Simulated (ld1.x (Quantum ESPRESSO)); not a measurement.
**P: generating and testing an ultrasoft potential**

Aim: build the potential from the settings below, then test how well it stands in for the atom: other configurations, scattering, ghost states and the plane-wave cutoff that it needs.

The numbers are computed with ld1.x (Quantum ESPRESSO) 7.5 (PBE, scalar-relativistic, spin-unpolarised reference atom).

## (1) The atom and the settings

Typed settings, in words:

- element: phosphorus (P, Z = 15)
- type: ultrasoft
- frozen core: [Ne]
- valence charge: 5
- reference configuration: 3s2 3p3
- partial waves: 3s (bound): rcut 1.26, rcutus 1.34 bohr; 3s channel at -0.4 Ry: rcut 1.26, rcutus 1.34 bohr; 3p (bound): rcut 1.50, rcutus 1.65 bohr; 3p channel at 0.15 Ry: rcut 1.50, rcutus 1.65 bohr; 3d channel at -0.05 Ry: rcut 1.10, rcutus 1.45 bohr; 3d channel at 2.1 Ry: rcut 1.10, rcutus 1.45 bohr
- local potential: all-electron potential smoothed inside 1.20 bohr (lloc = -1)
- core correction: Bessel-smoothed model core, default radius (core density twice the valence density)
- augmentation charge: built from norm-conserving waves at rcut, not smoothed further

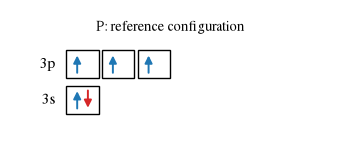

The outer shells as boxes. The arrows follow Hund's rule for the drawing; the calculation itself is spin-unpolarised.

## (2) The generation run

File P.in:

```
 &input
   title='P', zed=15., rel=1, dft='PBE', iswitch=3,
   config='[Ne] 3s2 3p3 3d-2',
   nld=3, rlderiv=1.80, eminld=-3.0, emaxld=5.0, deld=0.02
 /
 &inputp
   pseudotype=3, tm=.true., lloc=-1, rcloc=1.20,
   nlcc=.true., new_core_ps=.true.,
   file_pseudopw='P.UPF', file_wfcaegen='ae.wfc', file_wfcncgen='nc.wfc', file_beta='beta', file_chi='chi', file_wfcusgen='us.wfc'
 /
6
3S  1  0   2.00   0.00  1.26  1.34  0.0
3S  1  0   0.00  -0.40  1.26  1.34  0.0
3P  2  1   3.00   0.00  1.50  1.65  0.0
3P  2  1   0.00   0.15  1.50  1.65  0.0
3D  3  2  -2.00  -0.05  1.10  1.45  0.0
3D  3  2  -2.00   2.10  1.10  1.45  0.0
 &test
   configts(1)='3s2 3p3'
 /
```

On the command line:

```
$ ld1.x < P.in > P.out
```

Output in P.out (without the banner and most projector matrices):

```text
     Program LD1 v.7.5
     --------------------------- All-electron run ----------------------------

     P
     scalar relativistic calculation

     atomic number is 15.00
     dft =PBE   lsd =0 sic =0 latt =0  beta=0.20 tr2=1.0E-14
     Exchange-correlation= PBE
                           (   1   4   3   4   0   0   0)
     mesh =1147 r(mesh) = 101.18493 a.u. xmin = -7.00 dx = 0.01250
     1 Ry =  13.60569312 eV, c = 137.03599908

     n l     nl                  e(Ry)          e(Ha)          e(eV)
     1 0     1S 1( 2.00)      -153.1838       -76.5919     -2084.1715
     2 0     2S 1( 2.00)       -12.7881        -6.3941      -173.9915
     2 1     2P 1( 6.00)        -9.1501        -4.5751      -124.4937
     3 0     3S 1( 2.00)        -1.0267        -0.5134       -13.9693
     3 1     3P 1( 3.00)        -0.4047        -0.2024        -5.5068

     final scf error:  5.1E-15 reached in  24 iterations

     Etot =    -683.805637 Ry,    -341.902819 Ha,   -9303.649656 eV

     Ekin =     685.944791 Ry,     342.972395 Ha,    9332.754320 eV
     Encl =   -1630.856241 Ry,    -815.428120 Ha,  -22188.929539 eV
     Eh   =     307.091979 Ry,     153.545990 Ha,    4178.199232 eV
     Exc  =     -45.986166 Ry,     -22.993083 Ha,    -625.673668 eV

     normalization and overlap integrals

     s(1S/1S) =  1.000000  <r> =   0.1036  <r2> =    0.0144  r(max) =   0.0675
     s(2S/2S) =  1.000000  <r> =   0.5197  <r2> =    0.3221  r(max) =   0.4187
     s(2P/2P) =  1.000000  <r> =   0.4853  <r2> =    0.2957  r(max) =   0.3559
     s(3S/3S) =  1.000000  <r> =   1.8959  <r2> =    4.1855  r(max) =   1.5753
     s(3P/3P) =  1.000000  <r> =   2.3728  <r2> =    6.7870  r(max) =   1.8302

     ------------------------ End of All-electron run ------------------------

     --------------------- Generating US pseudopotential ---------------------

      Generating local potential from pseudized AE potential:
      Matching radius rcloc =   1.2000

      Local pseudo, rcloc= 1.212 Estimated cut-off energy=    16.00 Ry

      Computing core charge for nlcc:

       r > 0.99 : true rho core
      Core charge pseudized with two Bessel functions
      Integrated core pseudo-charge :   4.50

      Wfc   3S  rcut= 1.274  Using Troullier-Martins method
      Wfc-us  3S rcutus= 1.339  Estimated cut-off energy=    23.36 Ry

      Wfc   3S  rcut= 1.274  Using Troullier-Martins method
      Wfc-us  3S rcutus= 1.339  Estimated cut-off energy=    24.12 Ry

      Wfc   3P  rcut= 1.517  Using Troullier-Martins method
      Wfc-us  3P rcutus= 1.636  Estimated cut-off energy=    27.45 Ry

      Wfc   3P  rcut= 1.517  Using Troullier-Martins method
      Wfc-us  3P rcutus= 1.636  Estimated cut-off energy=    28.32 Ry

      Wfc   3D  rcut= 1.096  Using Troullier-Martins method
      Wfc-us  3D rcutus= 1.443  Estimated cut-off energy=    50.49 Ry

      Wfc   3D  rcut= 1.096  Using Troullier-Martins method
      Wfc-us  3D rcutus= 1.443  Estimated cut-off energy=    53.86 Ry

     ------------------- End of pseudopotential generation -------------------

     [... the all-electron block is printed once more ...]


     Computing logarithmic derivative in   1.79628
     Computing logarithmic derivative in   1.79628
     Computing the partial wave expansion
     R is outside the sphere for l=    0 j= 0.00
     R is outside the sphere for l=    0 j= 0.00
     R is outside the sphere for l=    1 j= 0.00
     R is outside the sphere for l=    1 j= 0.00
     R is outside the sphere for l=    2 j= 0.00
     R is outside the sphere for l=    2 j= 0.00

     ---------------------- Testing the pseudopotential ----------------------

     P
     scalar relativistic calculation

     atomic number is 15.00   valence charge is  5.00
     dft =PBE   lsd =0 sic =0 latt =0  beta=0.20 tr2=1.0E-14
     mesh =1147 r(mesh) = 101.18493 xmin = -7.00 dx = 0.01250

     n l     nl             e AE (Ry)        e PS (Ry)    De AE-PS (Ry)
     1 0     3S   1( 2.00)       -1.02672       -1.02673        0.00001
     2 1     3P   1( 3.00)       -0.40475       -0.40475        0.00000

     eps = 5.0E-15  iter =  3

     Etot =    -683.805637 Ry,    -341.902819 Ha,   -9303.649656 eV
     Etotps =   -21.630146 Ry,     -10.815073 Ha,    -294.293132 eV

     Ekin =       4.749374 Ry,       2.374687 Ha,      64.618519 eV
     Encl =     -26.909914 Ry,     -13.454957 Ha,    -366.128029 eV
     Ehrt =      10.401952 Ry,       5.200976 Ha,     141.525764 eV
     Ecxc =     -12.027534 Ry,      -6.013767 Ha,    -163.642931 eV
     (Ecc =      -8.730571 Ry,      -4.365286 Ha,    -118.785475 eV)
     Epseu=       2.155976 Ry,       1.077988 Ha,      29.333545 eV

     ---------------------- End of pseudopotential test ----------------------
```

It took 1.1 s on 1 thread of Neoverse-V1, shared host. This counts the later configuration tests of the new file too.

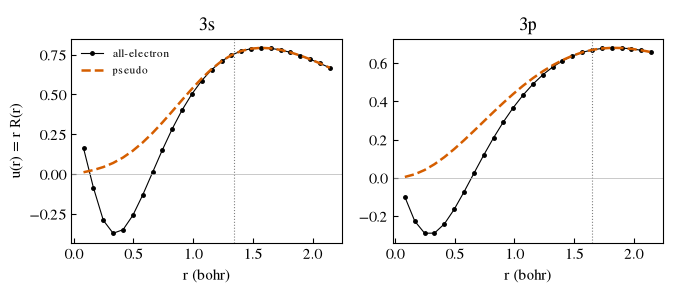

Bound waves of the atom and their pseudo partners (3s, 3p), with the matching radii dotted. The curves join 26 sampled radii.

## (3) Testing the new file in other configurations

File P.test.in:

```
 &input
   title='P', zed=15., rel=1, dft='PBE', iswitch=2,
   config='[Ne] 3s2 3p3 3d-2'
 /
 &test
   file_pseudo='P.UPF', nconf=8,
   configts(1)='3s2 3p3',
   configts(2)='3s2 3p2',
   configts(3)='3s2 3p1',
   configts(4)='3s2 3p0',
   configts(5)='3s2 3p3.3',
   configts(6)='3s1 3p0',
   configts(7)='3s1 3p4',
   configts(8)='3s2 3p2.5'
 /
```

On the command line:

```
$ ld1.x < P.test.in > P.test.out
```

P.test.out, the pseudopotential blocks:

```text
     ---------------------- Testing the pseudopotential ----------------------

     P
     scalar relativistic calculation

     atomic number is 15.00   valence charge is  5.00
     dft =PBE   lsd =0 sic =0 latt =0  beta=0.20 tr2=1.0E-14
     mesh =1147 r(mesh) = 101.18493 xmin = -7.00 dx = 0.01250

     n l     nl             e AE (Ry)        e PS (Ry)    De AE-PS (Ry)
     1 0     3S   1( 2.00)       -1.02672       -1.02673        0.00001
     2 1     3P   1( 3.00)       -0.40475       -0.40475        0.00000

     eps = 5.0E-15  iter =  3

     Etot =    -683.805637 Ry,    -341.902819 Ha,   -9303.649656 eV
     Etotps =   -21.630146 Ry,     -10.815073 Ha,    -294.293132 eV

     Ekin =       4.749374 Ry,       2.374687 Ha,      64.618519 eV
     Encl =     -26.909914 Ry,     -13.454957 Ha,    -366.128029 eV
     Ehrt =      10.401952 Ry,       5.200976 Ha,     141.525764 eV
     Ecxc =     -12.027534 Ry,      -6.013767 Ha,    -163.642931 eV
     (Ecc =      -8.730571 Ry,      -4.365286 Ha,    -118.785475 eV)
     Epseu=       2.155976 Ry,       1.077988 Ha,      29.333545 eV

     ---------------------- End of pseudopotential test ----------------------

     ---------------------- Testing the pseudopotential ----------------------

     P
     [...]
     n l     nl             e AE (Ry)        e PS (Ry)    De AE-PS (Ry)
     1 0     3S   1( 2.00)       -1.71157       -1.71133       -0.00024
     2 1     3P   1( 2.00)       -1.04479       -1.04455       -0.00024

     eps = 1.6E-16  iter =  7

     Etot =    -683.090526 Ry,    -341.545263 Ha,   -9293.920070 eV
     Etotps =   -20.915073 Ry,     -10.457536 Ha,    -284.564059 eV
     dEtot_ae =       0.715111 Ry
     dEtot_ps =       0.715074 Ry,   Delta E=       0.000038 Ry

     [...]
     ---------------------- End of pseudopotential test ----------------------

     ---------------------- Testing the pseudopotential ----------------------

     P
     [...]
     n l     nl             e AE (Ry)        e PS (Ry)    De AE-PS (Ry)
     1 0     3S   1( 2.00)       -2.49572       -2.49463       -0.00109
     2 1     3P   1( 1.00)       -1.78418       -1.78295       -0.00123

     eps = 1.8E-15  iter =  7

     Etot =    -681.683247 Ry,    -340.841624 Ha,   -9274.773072 eV
     Etotps =   -19.508367 Ry,      -9.754184 Ha,    -265.424861 eV
     dEtot_ae =       2.122390 Ry
     dEtot_ps =       2.121779 Ry,   Delta E=       0.000611 Ry

     [...]
     ---------------------- End of pseudopotential test ----------------------

     ---------------------- Testing the pseudopotential ----------------------

     P
     [...]
     n l     nl             e AE (Ry)        e PS (Ry)    De AE-PS (Ry)
     1 0     3S   1( 2.00)       -3.35247       -3.34944       -0.00303
     2 1     3P   1( 0.00)       -2.59815       -2.59452       -0.00362

     eps = 7.4E-15  iter =  8

     Etot =    -679.497469 Ry,    -339.748735 Ha,   -9245.034047 eV
     Etotps =   -17.324756 Ry,      -8.662378 Ha,    -235.715312 eV
     dEtot_ae =       4.308168 Ry
     dEtot_ps =       4.305390 Ry,   Delta E=       0.002777 Ry

     [...]
     ---------------------- End of pseudopotential test ----------------------

     ---------------------- Testing the pseudopotential ----------------------

     P
     [...]
     n l     nl             e AE (Ry)        e PS (Ry)    De AE-PS (Ry)
     1 0     3S   1( 2.00)       -0.84720       -0.84722        0.00003
     2 1     3P   1( 3.30)       -0.23793       -0.23794        0.00001

     eps = 2.7E-15  iter =  7

     Etot =    -683.901688 Ry,    -341.950844 Ha,   -9304.956491 eV
     Etotps =   -21.726203 Ry,     -10.863101 Ha,    -295.600051 eV
     dEtot_ae =      -0.096051 Ry
     dEtot_ps =      -0.096057 Ry,   Delta E=       0.000006 Ry

     [...]
     ---------------------- End of pseudopotential test ----------------------

     ---------------------- Testing the pseudopotential ----------------------

     P
     [...]
     n l     nl             e AE (Ry)        e PS (Ry)    De AE-PS (Ry)
     1 0     3S   1( 1.00)       -4.29705       -4.29191       -0.00514  !
     2 1     3P   1( 0.00)       -3.50109       -3.49403       -0.00706  !

     eps = 7.7E-15  iter =  6

     Etot =    -675.675139 Ry,    -337.837569 Ha,   -9193.028591 eV
     Etotps =   -13.506286 Ry,      -6.753143 Ha,    -183.762376 eV
     dEtot_ae =       8.130498 Ry
     dEtot_ps =       8.123861 Ry,   Delta E=       0.006638 Ry

     [...]
     ---------------------- End of pseudopotential test ----------------------

     ---------------------- Testing the pseudopotential ----------------------

     P
     [...]
     n l     nl             e AE (Ry)        e PS (Ry)    De AE-PS (Ry)
     1 0     3S   1( 1.00)       -1.07856       -1.07881        0.00024
     2 1     3P   1( 4.00)       -0.44625       -0.44623       -0.00002

     eps = 5.6E-15  iter =  7

     Etot =    -683.178392 Ry,    -341.589196 Ha,   -9295.115554 eV
     Etotps =   -21.002752 Ry,     -10.501376 Ha,    -285.757003 eV
     dEtot_ae =       0.627245 Ry
     dEtot_ps =       0.627394 Ry,   Delta E=      -0.000149 Ry

     [...]
     ---------------------- End of pseudopotential test ----------------------

     ---------------------- Testing the pseudopotential ----------------------

     P
     [...]
     n l     nl             e AE (Ry)        e PS (Ry)    De AE-PS (Ry)
     1 0     3S   1( 2.00)       -1.35452       -1.35445       -0.00007
     2 1     3P   1( 2.50)       -0.71036       -0.71030       -0.00006

     eps = 6.3E-17  iter =  7

     Etot =    -683.528192 Ry,    -341.764096 Ha,   -9299.874819 eV
     Etotps =   -21.352694 Ry,     -10.676347 Ha,    -290.518199 eV
     dEtot_ae =       0.277445 Ry
     dEtot_ps =       0.277452 Ry,   Delta E=      -0.000007 Ry

     [...]
     ---------------------- End of pseudopotential test ----------------------
```

The tests as a table, with energies relative to 3s2 3p3.

| valence configuration | charge | ΔE all-electron (eV) | error AE − PS (meV) |
| --- | --- | --- | --- |
| 3s2 3p2 | +1 | 9.730 | +0.5 |
| 3s2 3p1 | +2 | 28.877 | +8.3 |
| 3s2 3p0 | +3 | 58.616 | +38 |
| 3s2 3p3.3 | -0.3 | -1.307 | +0.1 |
| 3s1 3p0 | +4 | 110.621 | +90 |
| 3s1 3p4 | 0 | 8.534 | -2.0 |
| 3s2 3p2.5 | +0.5 | 3.775 | -0.1 |

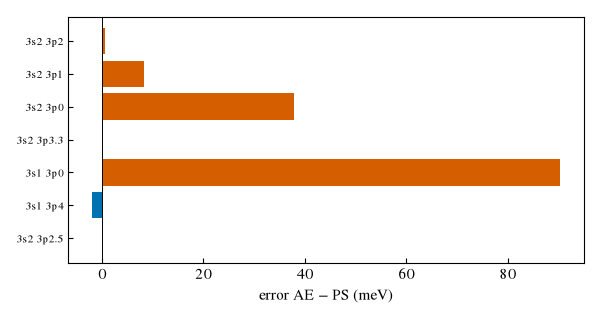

Error of the potential in each test configuration.

## (4) Does it scatter like the atom?

Taken from the files of the generation run. The phase is arctan(r·u′/u) with u = r·R, unwrapped, with energies in Ry. A pole is an energy at which the radial function vanishes at the test radius. The pseudo phase is shifted by a multiple of π to meet the all-electron one at the reference energy. Levels narrower than the energy grid can be missing from the poles. Where the grid stepped over a known ghost or core level, its pole and its step of π were put in at the level's energy. The last column is the largest difference on the grid between −1 and +1 Ry.

| channel | radius (bohr) | reference (Ry) | poles AE | poles PS | window around the reference with phases within 0.05 rad (Ry) | largest difference near zero (rad) |
| --- | --- | --- | --- | --- | --- | --- |
| s | 1.80 | -1.03 | 2.49 | -2.44, 2.51 | above -2.4 | 0.000 |
| p | 1.80 | -0.40 | 3.55 | 3.62 | the whole range | 0.000 |
| d | 1.80 | -0.05 | 4.19 | 4.19 | the whole range | 0.000 |

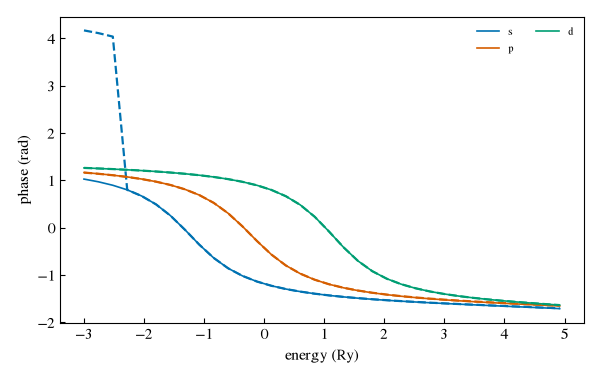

All-electron (solid) and pseudo (dashed) phases against energy.

## (5) Cutoff and ghost test in a Bessel basis

A separate test, outside the generator: the pseudo-atom's Hamiltonian at the reference potential is diagonalised in spherical Bessel functions j_l(qr) that vanish at 20 bohr, with q² up to the cutoff.

All-electron valence levels (Ry): 3s -1.0267, 3p -0.4047. The lowest levels of each channel (Ry) by cutoff; the last column sums, over occupied levels, occupation times the distance from the level at 400 Ry. A positive value at high cutoff is not a bound level.

| cutoff (Ry) | s #1 | s #2 | p #1 | d #1 | f #1 | Σ f·Δε (mRy) |
| --- | --- | --- | --- | --- | --- | --- |
| 8 | -1.0015 | -0.0265 | -0.3974 | 0.0641 | 0.1143 | 72.7 |
| 12 | -1.0166 | -0.0273 | -0.4037 | 0.0640 | 0.1143 | 23.4 |
| 15 | -1.0211 | -0.0276 | -0.4044 | 0.0639 | 0.1143 | 12.5 |
| 18 | -1.0246 | -0.0278 | -0.4045 | 0.0638 | 0.1143 | 5.1 |
| 21 | -1.0257 | -0.0279 | -0.4046 | 0.0637 | 0.1143 | 2.8 |
| 25 | -1.0262 | -0.0279 | -0.4046 | 0.0637 | 0.1143 | 1.4 |
| 35 | -1.5349 | -1.0261 | -0.4047 | 0.0636 | 0.1143 | 1.4 |
| 40 | -2.2235 | -1.0266 | -0.4047 | 0.0636 | 0.1143 | 0.4 |
| 50 | -2.3798 | -1.0267 | -0.4047 | 0.0636 | 0.1143 | 0.2 |
| 400 | -2.4359 | -1.0268 | -0.4048 | 0.0636 | 0.1143 | 0.0 |

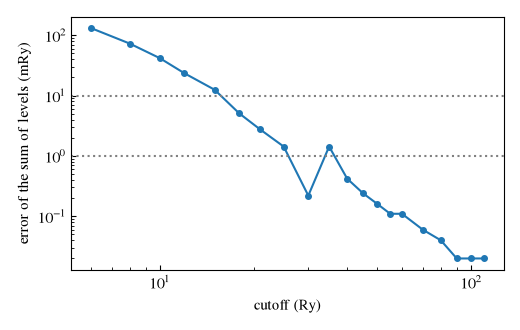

Occupation-weighted error of the valence levels against the cutoff; the dotted lines mark 10 and 1 mRy.

The sum stays within 10 mRy from 18 Ry and within 1 mRy from 40 Ry. The sum leaves out empty levels, which can need more. Ghost test: ghost state, bound below the all-electron valence or empty levels of the same l: s at -33.1 eV.

## (6) What came out

| quantity | value |
| --- | --- |
| cutoffs for 10 and 1 mRy, occupied levels | 18 Ry and 40 Ry |
| bound ghosts | s at -33.14 eV |
| largest test error (AE − PS) | +90 meV, for 3s1 3p0 |
| largest phase difference near zero energy, channels read | 0.000 rad |
| lowest eigenvalue of the overlap (Bessel basis) | 0.108 (s) |

What this shows: A bound ghost (s) makes it unfit for use: electrons can fall into a state that the atom doesn't have. The worst unpolarised test, 3s1 3p0, is off by 90 meV on 110.6 eV; by total energies transferability rates as fair. That test lies far up in energy; among those under 40 eV, nearer to bonding, the largest error is 8.3 meV. The potential is soft on the atom at that tolerance: the looser tolerance needs 18 Ry. The slowest occupied level is 3s: taken alone it needs 25 Ry to come within 1 mRy, against 15 Ry for 3p. Near zero energy the phases of the channels with partial waves agree within 0.001 rad. The pseudo curves have a pole with no partner nearby in the atom's: s at -2.44 Ry.
